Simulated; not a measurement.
**Si₂H₇F: geometry relaxation**

System: Si₂H₇F.
Method: RKS PBE-D4/def2-SVP.

It belongs to a series of runs on one base structure; here: end point A relaxed. Figures and captions count atoms from 1; the log counts them from 0 in places.

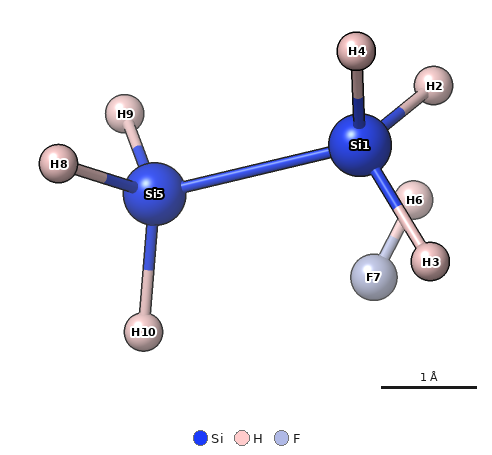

Figure 1. The structure as given in the input (ball-and-stick view, seen at an oblique angle; atoms are numbered from 1 in the order of the input).

**Input file**
```yaml
crystal:
  periodic: [false, false, false]
  atoms:
    - { symbol: Si, position_ang: [-1.204289, -0.121245, 0.014164] }
    - { symbol: H, position_ang: [-1.049033, -1.527573, -0.329562] }
    - { symbol: H, position_ang: [-1.695553, 0.609442, -1.204234] }
    - { symbol: H, position_ang: [-2.274998, -0.05977, 1.071201] }
    - { symbol: Si, position_ang: [0.846537, 0.739317, 0.795484] }
    - { symbol: H, position_ang: [0.488383, -1.541666, -1.482144] }
    - { symbol: F, position_ang: [1.016795, -0.873695, -1.825693] }
    - { symbol: H, position_ang: [0.595363, 1.644332, 1.97309] }
    - { symbol: H, position_ang: [1.725783, -0.389929, 1.260336] }
    - { symbol: H, position_ang: [1.551113, 1.520888, -0.272742] }
basis:
  gaussian: { orbitals: def2-SVP }
hamiltonian:
  xc: pbe
  dispersion: d4
relax:
  f_tol: 0.03
  max_steps: 50
```

Command:
```bash
dft run input.yaml --threads 2 --pin off --max-ram 3072MiB --backend cpu --events-out ev --progress --plain --runs-dir out
```

**The program's output**
```
The last accepted step is kept in [file] (removed where the run ends without a failure and the disk answers)
Engine: dft, x86_64-unknown-linux-gnu
Functional definition: PBE
  parameter kappa = 0.804
  parameter beta = 0.06672455060314922
  exchange = pbe_x(kappa = kappa, mu = beta*pi^2/3)
  correlation = pbe_c(beta = beta)
946 factors; their error is unknown
mean field evaluation 1: about -18565.1256 eV, gradient 3.2e1 eV
mean field evaluation 2: about -18563.3464 eV, gradient 5.1e1 eV
mean field evaluation 4: about -18567.1863 eV, gradient 6.2e-1 eV
mean field evaluation 8: about -18567.1102 eV, gradient 1.4e-1 eV
mean field -18567.11020049 eV, -682.3287146288 hartree, gradient 3.8e-5 eV, S^2 0.000000; 0 other end points of the search recorded, 0 dependent functions left out
the calculation of the forces begins
reference -18567.11023454 eV, -682.3287158801 hartree; 22, 22 occupied and 63, 63 virtual orbitals, 946 factors
relax step   1: F+E_penalty+E_count = -18567.27933611 eV  Δ(F+E_penalty+E_count) = +0.000e0 eV  max|allowed force component| = 1.053e0 eV/Å  Δτ_max = 0.0000 Å  (23 SCF iters, accepted)
these checks for a lower state are left out or cut short: starts, cluster_reference, orbital_swaps, neighbouring_geometries, increment
946 factors; their error is unknown
mean field evaluation 16: about -18567.1404 eV, gradient 5.5e0 eV
mean field -18567.14927790 eV, -682.3301506972 hartree, gradient 1.8e-5 eV, S^2 0.000000; 0 other end points of the search recorded, 0 dependent functions left out
the calculation of the forces begins
reference -18567.14931171 eV, -682.3301519394 hartree; 22, 22 occupied and 63, 63 virtual orbitals, 946 factors
relax step   2: F+E_penalty+E_count = -18567.31758753 eV  Δ(F+E_penalty+E_count) = -3.825e-2 eV  max|allowed force component| = 3.925e-1 eV/Å  Δτ_max = 0.0735 Å  (26 SCF iters, accepted)
these checks for a lower state are left out or cut short: starts, cluster_reference, orbital_swaps, neighbouring_geometries, increment
946 factors; their error is unknown
mean field -18567.10881451 eV, -682.3286636950 hartree, gradient 8.5e-6 eV, S^2 0.000000; 0 other end points of the search recorded, 0 dependent functions left out
the calculation of the forces begins
reference -18567.10884909 eV, -682.3286649656 hartree; 22, 22 occupied and 63, 63 virtual orbitals, 946 factors
relax step   3: F+E_penalty+E_count = -18567.28002878 eV  Δ(F+E_penalty+E_count) = +3.756e-2 eV  max|allowed force component| = 1.254e0 eV/Å  Δτ_max = 0.1945 Å  (31 SCF iters, rejected (line search))
these checks for a lower state are left out or cut short: starts, cluster_reference, orbital_swaps, neighbouring_geometries, increment
946 factors; their error is unknown
mean field evaluation 32: about -18567.2314 eV, gradient 3.6e-3 eV
mean field -18567.15340407 eV, -682.3303023311 hartree, gradient 9.9e-6 eV, S^2 0.000000; 0 other end points of the search recorded, 0 dependent functions left out
the calculation of the forces begins
reference -18567.15343793 eV, -682.3303035753 hartree; 22, 22 occupied and 63, 63 virtual orbitals, 946 factors
relax step   4: F+E_penalty+E_count = -18567.32218353 eV  Δ(F+E_penalty+E_count) = -4.596e-3 eV  max|allowed force component| = 2.734e-1 eV/Å  Δτ_max = 0.0304 Å  (26 SCF iters, accepted)
these checks for a lower state are left out or cut short: starts, cluster_reference, orbital_swaps, neighbouring_geometries, increment
946 factors; their error is unknown
mean field -18567.15402071 eV, -682.3303249921 hartree, gradient 1.5e-5 eV, S^2 0.000000; 0 other end points of the search recorded, 0 dependent functions left out
the calculation of the forces begins
reference -18567.15405483 eV, -682.3303262459 hartree; 22, 22 occupied and 63, 63 virtual orbitals, 946 factors
relax step   5: F+E_penalty+E_count = -18567.32370767 eV  Δ(F+E_penalty+E_count) = -1.524e-3 eV  max|allowed force component| = 2.456e-1 eV/Å  Δτ_max = 0.0751 Å  (26 SCF iters, accepted)
these checks for a lower state are left out or cut short: starts, cluster_reference, orbital_swaps, neighbouring_geometries, increment
946 factors; their error is unknown
mean field -18567.15474917 eV, -682.3303517624 hartree, gradient 8.9e-6 eV, S^2 0.000000; 0 other end points of the search recorded, 0 dependent functions left out
the calculation of the forces begins
reference -18567.15478327 eV, -682.3303530156 hartree; 22, 22 occupied and 63, 63 virtual orbitals, 946 factors
relax step   6: F+E_penalty+E_count = -18567.32447547 eV  Δ(F+E_penalty+E_count) = -7.678e-4 eV  max|allowed force component| = 2.030e-1 eV/Å  Δτ_max = 0.0118 Å  (27 SCF iters, accepted)
these checks for a lower state are left out or cut short: starts, cluster_reference, orbital_swaps, neighbouring_geometries, increment
946 factors; their error is unknown
mean field -18567.14222577 eV, -682.3298915359 hartree, gradient 8.8e-6 eV, S^2 0.000000; 0 other end points of the search recorded, 0 dependent functions left out
the calculation of the forces begins
reference -18567.14225999 eV, -682.3298927936 hartree; 22, 22 occupied and 63, 63 virtual orbitals, 946 factors
relax step   7: F+E_penalty+E_count = -18567.31138772 eV  Δ(F+E_penalty+E_count) = +1.309e-2 eV  max|allowed force component| = 2.547e-1 eV/Å  Δτ_max = 0.0640 Å  (26 SCF iters, rejected (line search))
these checks for a lower state are left out or cut short: starts, cluster_reference, orbital_swaps, neighbouring_geometries, increment
946 factors; their error is unknown
mean field evaluation 64: about -18567.1571 eV, gradient 8.7e-6 eV
mean field -18567.15712716 eV, -682.3304391521 hartree, gradient 8.7e-6 eV, S^2 0.000000; 0 other end points of the search recorded, 0 dependent functions left out
the calculation of the forces begins
reference -18567.15716120 eV, -682.3304404029 hartree; 22, 22 occupied and 63, 63 virtual orbitals, 946 factors
relax step   8: F+E_penalty+E_count = -18567.32670393 eV  Δ(F+E_penalty+E_count) = -2.228e-3 eV  max|allowed force component| = 5.403e-2 eV/Å  Δτ_max = 0.0319 Å  (27 SCF iters, accepted)
these checks for a lower state are left out or cut short: starts, cluster_reference, orbital_swaps, neighbouring_geometries, increment
946 factors; their error is unknown
mean field -18567.15741208 eV, -682.3304496226 hartree, gradient 8.8e-6 eV, S^2 0.000000; 0 other end points of the search recorded, 0 dependent functions left out
the calculation of the forces begins
reference -18567.15744607 eV, -682.3304508717 hartree; 22, 22 occupied and 63, 63 virtual orbitals, 946 factors
relax step   9: F+E_penalty+E_count = -18567.32695251 eV  Δ(F+E_penalty+E_count) = -2.486e-4 eV  max|allowed force component| = 1.159e-2 eV/Å  Δτ_max = 0.0286 Å  (26 SCF iters, accepted)
```

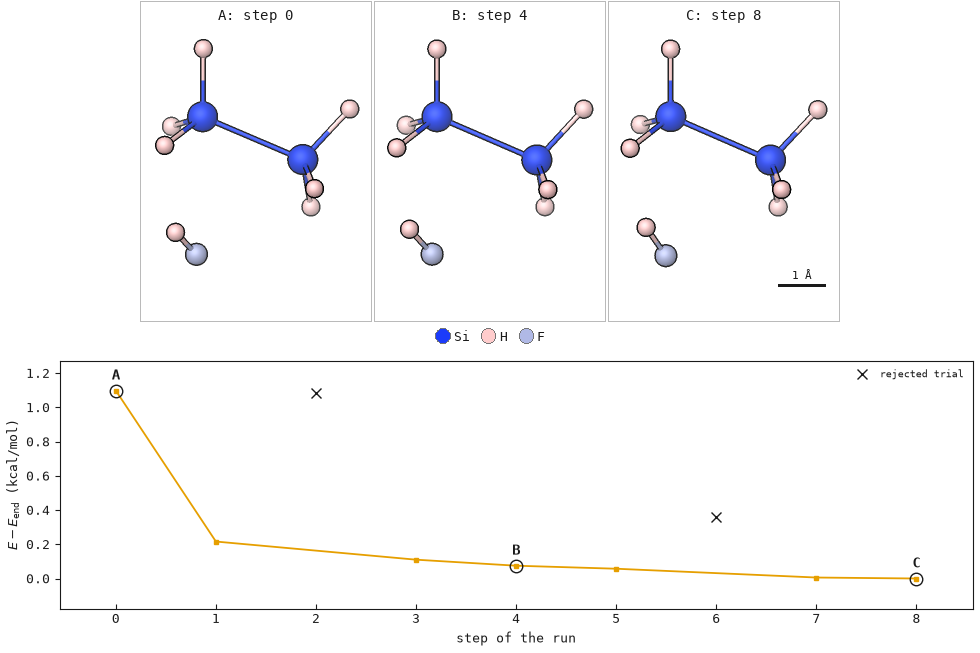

Figure 2. Frames of the relaxation (ball-and-stick view, seen on its broad side) above the curves, on which the letters mark them (the first geometry is step 0 here and step 1 in the log).

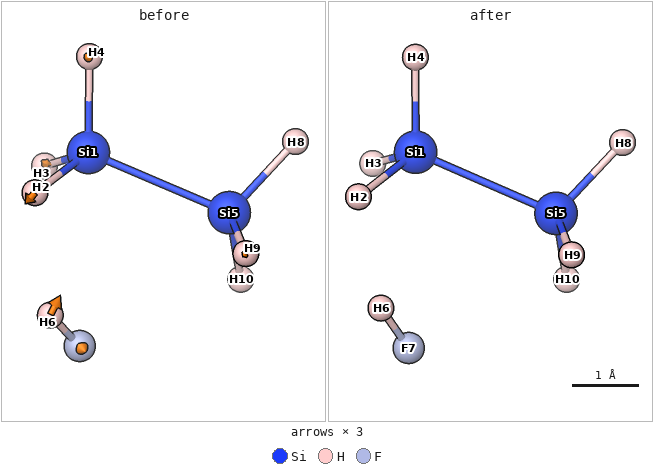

Figure 3. Before (left) and after (right) the relaxation, at one scale (ball-and-stick view, seen on its broad side). The orange arrows give the displacements, magnified 3 times. The atom that moves furthest after the best rigid fit is H6 (0.12 Å). Largest moves by element: H 0.12 Å, F 0.08 Å, Si 0.02 Å. Distances before and after: Si1–H2 1.456 → 1.520 Å, H6–F7 0.918 → 0.941 Å. The energy falls by 1.10 kcal/mol in 8 geometry steps. Largest force component: 1.1 eV/Å at the start, 0.012 eV/Å at the end. The line search rejected the trial steps at points 2, 6 (counted from 0) and went back. (Atoms are counted from 1 in the order of the input.)

```
946 factors; their error is unknown
mean field -18567.15741208 eV, -682.3304496226 hartree, gradient 8.7e-6 eV, S^2 0.000000; 1 other end points of the search recorded, 0 dependent functions left out
the calculation of the forces begins
reference -18567.15744607 eV, -682.3304508717 hartree; 22, 22 occupied and 63, 63 virtual orbitals, 946 factors
Total energy: -18567.32698650 eV, -682.3366813676 hartree
Atom 0 at    -1.208958    -0.100786     0.008985 Å, force     0.003276    -0.002510    -0.007576 eV/Å
Atom 1 at    -1.038422    -1.552334    -0.408343 Å, force    -0.001725     0.008371     0.002798 eV/Å
Atom 2 at    -1.718896     0.653376    -1.185832 Å, force    -0.000397    -0.000087     0.002230 eV/Å
Atom 3 at    -2.269307    -0.102917     1.076829 Å, force     0.000911    -0.003371     0.002747 eV/Å
Atom 4 at     0.852266     0.741192     0.781450 Å, force    -0.002272     0.001453     0.001081 eV/Å
Atom 5 at     0.438281    -1.490350    -1.384571 Å, force    -0.006632    -0.011588     0.000724 eV/Å
Atom 6 at     1.069967    -0.922592    -1.790644 Å, force     0.005748     0.009886     0.002097 eV/Å
Atom 7 at     0.609312     1.641822     1.964950 Å, force    -0.001461    -0.000671    -0.002973 eV/Å
Atom 8 at     1.727447    -0.395435     1.232034 Å, force     0.000179    -0.000729    -0.000903 eV/Å
Atom 9 at     1.538413     1.528126    -0.294958 Å, force     0.002373    -0.000754    -0.000225 eV/Å
Dipole moment:    -0.186364    -0.143478     0.112447 e Å
```

**Trajectory as extended XYZ (Å, eV, eV/Å), 9 frames, from step=1 to step=9**
```
10
Properties=species:S:1:pos:R:3:forces:R:3 step=1 energy=-18567.27934
Si   -1.2043   -0.1212    0.0142   -0.1339   1.0527   0.2553
H    -1.0490   -1.5276   -0.3296    0.1128  -1.0458  -0.2667
H    -1.6956    0.6094   -1.2042    0.0047  -0.0004   0.0101
H    -2.2750   -0.0598    1.0712    0.0023   0.0016   0.0086
Si    0.8465    0.7393    0.7955   -0.0160  -0.0121   0.0062
H     0.4884   -1.5417   -1.4821   -0.6648  -0.8414   0.4471
F     1.0168   -0.8737   -1.8257    0.6912   0.8330  -0.4496
H     0.5954    1.6443    1.9731    0.0042   0.0081   0.0078
H     1.7258   -0.3899    1.2603   -0.0004  -0.0046  -0.0062
H     1.5511    1.5209   -0.2727   -0.0001   0.0088  -0.0127
10
Properties=species:S:1:pos:R:3:forces:R:3 step=2 energy=-18567.31759
Si   -1.2167   -0.1127    0.0192   -0.0448   0.3925   0.0827
H    -1.0618   -1.5552   -0.3428    0.0558  -0.3392  -0.1182
H    -1.7090    0.6255   -1.1936    0.0049  -0.0163   0.0011
H    -2.2807   -0.0517    1.0833    0.0148  -0.0244  -0.0055
Si    0.8411    0.7373    0.7924    0.0430  -0.0020  -0.0076
H     0.4976   -1.5068   -1.4303    0.0651   0.0534  -0.0583
F     1.0679   -0.9009   -1.8711   -0.1085  -0.0602   0.1190
H     0.6001    1.6409    1.9737   -0.0090  -0.0039  -0.0017
H     1.7200   -0.3962    1.2479   -0.0100  -0.0004  -0.0068
H     1.5415    1.5198   -0.2787   -0.0111   0.0004  -0.0047
10
Properties=species:S:1:pos:R:3:forces:R:3 step=3 energy=-18567.28003 accepted=F
Si   -1.1995   -0.1037    0.0000    0.0435   0.0155   0.0437
H    -1.0215   -1.5584   -0.3931   -0.0798  -0.0415   0.0474
H    -1.7008    0.6341   -1.2084   -0.0151   0.0062   0.0049
H    -2.2611   -0.0767    1.0676   -0.0283  -0.0149  -0.0178
Si    0.8563    0.7432    0.7817   -0.0656  -0.0287   0.0037
H     0.4482   -1.5890   -1.4498    0.8022   1.2537  -0.3334
F     0.9937   -0.8251   -1.7080   -0.6921  -1.2353   0.2231
H     0.6048    1.6362    1.9691    0.0279   0.0140   0.0117
H     1.7329   -0.3949    1.2294    0.0005   0.0155   0.0074
H     1.5470    1.5346   -0.2887    0.0068   0.0155   0.0093
10
Properties=species:S:1:pos:R:3:forces:R:3 step=4 energy=-18567.32218
Si   -1.2091   -0.1105    0.0116   -0.0685   0.2734   0.0728
H    -1.0548   -1.5582   -0.3595    0.0498  -0.2318  -0.0893
H    -1.7099    0.6288   -1.1973    0.0154  -0.0139   0.0065
H    -2.2728   -0.0643    1.0771    0.0144  -0.0175  -0.0074
Si    0.8457    0.7384    0.7909    0.0434   0.0059  -0.0108
H     0.4724   -1.5000   -1.4148    0.0235   0.0068  -0.0248
F     1.0589   -0.9057   -1.8486   -0.0504  -0.0161   0.0664
H     0.6002    1.6387    1.9738   -0.0100  -0.0032  -0.0013
H     1.7270   -0.3935    1.2453   -0.0117  -0.0023  -0.0085
H     1.5425    1.5263   -0.2786   -0.0058  -0.0014  -0.0037
10
Properties=species:S:1:pos:R:3:forces:R:3 step=5 energy=-18567.32371
Si   -1.2033   -0.1003    0.0092   -0.0143   0.0071   0.0080
H    -1.0343   -1.5544   -0.3895   -0.0144  -0.0256  -0.0027
H    -1.7070    0.6454   -1.1939   -0.0062  -0.0025   0.0030
H    -2.2690   -0.0888    1.0737    0.0105   0.0053  -0.0125
Si    0.8527    0.7465    0.7854   -0.0060  -0.0161   0.0073
H     0.4390   -1.5407   -1.4337    0.1925   0.2456  -0.0830
F     1.0465   -0.8991   -1.7748   -0.1680  -0.2257   0.0723
H     0.5992    1.6392    1.9726    0.0138   0.0070   0.0048
H     1.7313   -0.3894    1.2324   -0.0008   0.0058   0.0057
H     1.5450    1.5418   -0.2814   -0.0071  -0.0009  -0.0030
10
Properties=species:S:1:pos:R:3:forces:R:3 step=6 energy=-18567.32448
Si   -1.2027   -0.1004    0.0082   -0.0137   0.0029   0.0062
H    -1.0319   -1.5544   -0.3933   -0.0177  -0.0166   0.0022
H    -1.7074    0.6459   -1.1940   -0.0053  -0.0028   0.0036
H    -2.2680   -0.0912    1.0731    0.0094   0.0022  -0.0127
Si    0.8530    0.7464    0.7850   -0.0030  -0.0136   0.0065
H     0.4336   -1.5338   -1.4259    0.1629   0.2030  -0.0700
F     1.0474   -0.9037   -1.7748   -0.1372  -0.1847   0.0581
H     0.6002    1.6388    1.9725    0.0116   0.0059   0.0040
H     1.7318   -0.3896    1.2313   -0.0009   0.0054   0.0052
H     1.5442    1.5422   -0.2821   -0.0060  -0.0017  -0.0031
10
Properties=species:S:1:pos:R:3:forces:R:3 step=7 energy=-18567.31139 accepted=F
Si   -1.2168   -0.0994   -0.0186    0.0512  -0.0020   0.2547
H    -1.0565   -1.5551   -0.4221    0.0175   0.0070  -0.0077
H    -1.7607    0.6421   -1.2063    0.0890   0.0323   0.0054
H    -2.2542   -0.0894    1.0709   -0.0651  -0.0325  -0.0181
Si    0.8465    0.7277    0.8067    0.0107   0.0976  -0.2371
H     0.4558   -1.4912   -1.3836   -0.0037  -0.0134  -0.0023
F     1.0784   -0.9065   -1.7789   -0.0024  -0.0038  -0.0044
H     0.6586    1.6562    1.9785   -0.1107  -0.0458   0.0051
H     1.7483   -0.3911    1.2494   -0.0530  -0.0435  -0.0208
H     1.5007    1.5068   -0.2962    0.0664   0.0040   0.0252
10
Properties=species:S:1:pos:R:3:forces:R:3 step=8 energy=-18567.32670
Si   -1.2069   -0.1009    0.0092   -0.0015   0.0002  -0.0004
H    -1.0374   -1.5540   -0.4000   -0.0059  -0.0011   0.0011
H    -1.7138    0.6494   -1.1894   -0.0022  -0.0008   0.0020
H    -2.2698   -0.0964    1.0753    0.0041  -0.0010  -0.0028
Si    0.8523    0.7433    0.7835   -0.0042  -0.0059   0.0019
H     0.4384   -1.5099   -1.4054    0.0431   0.0540  -0.0175
F     1.0614   -0.9128   -1.7848   -0.0352  -0.0474   0.0165
H     0.6065    1.6411    1.9685    0.0023   0.0016  -0.0005
H     1.7291   -0.3929    1.2326    0.0001   0.0013   0.0011
H     1.5403    1.5334   -0.2896   -0.0005  -0.0009  -0.0014
10
Properties=species:S:1:pos:R:3:forces:R:3 step=9 energy=-18567.32695
Si   -1.2090   -0.1008    0.0090    0.0033  -0.0025  -0.0076
H    -1.0384   -1.5523   -0.4083   -0.0017   0.0084   0.0028
H    -1.7189    0.6534   -1.1858   -0.0004  -0.0001   0.0022
H    -2.2693   -0.1029    1.0768    0.0009  -0.0034   0.0027
Si    0.8523    0.7412    0.7814   -0.0023   0.0015   0.0011
H     0.4383   -1.4904   -1.3846   -0.0066  -0.0116   0.0007
F     1.0700   -0.9226   -1.7906    0.0057   0.0099   0.0021
H     0.6093    1.6418    1.9649   -0.0015  -0.0007  -0.0030
H     1.7274   -0.3954    1.2320    0.0002  -0.0007  -0.0009
H     1.5384    1.5281   -0.2950    0.0024  -0.0008  -0.0002
```

**Results in brief**

- outcome: converged
- total energy: −18567.3270 eV
- mean-field energy: −18567.1574 eV
- largest force (length of the vector) at the end: 0.013 eV/Å
- hardware: 2 threads of AMD EPYC (Zen 4), 16 GiB of memory available, shared host
- wall time: 7.1 s (CPU time 13 s)
- peak memory: 0.13 GiB
